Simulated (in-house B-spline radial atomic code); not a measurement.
Pa⁸⁷⁺ (Z = 91), configuration [He] 2s2. All runs are linear response, scalar-relativistic (spin-free X2C), without spin-orbit coupling, computed with an in-house B-spline radial code. Wanted, and plotted below: the lowest ¹P (full response) and ³P (Tamm-Dancoff) excitations, 2s→2p, by HSE06, LDA (VWN5), PBE, TDHF and wB97X.

The ¹P energy runs from 3230 eV (TDHF) to 3244 eV (PBE), the ³P energy from 3061 eV (TDHF) to 3076 eV (PBE). The gap between the two (full singlet less Tamm-Dancoff triplet) is smallest for LDA (VWN5) (166.5 eV) and largest for TDHF (169.1 eV).

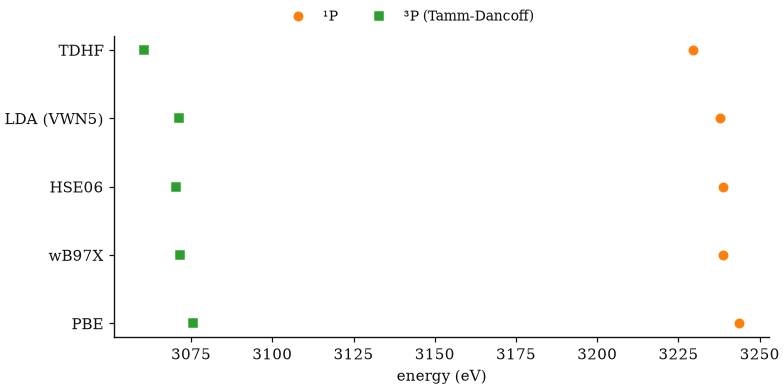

Run times: 5 timed runs behind this took 0.1 to 0.3 s of wall time each (median 0.2 s), on one thread of Intel Xeon Platinum 8488C (Sapphire Rapids). The hosts were shared with other jobs.
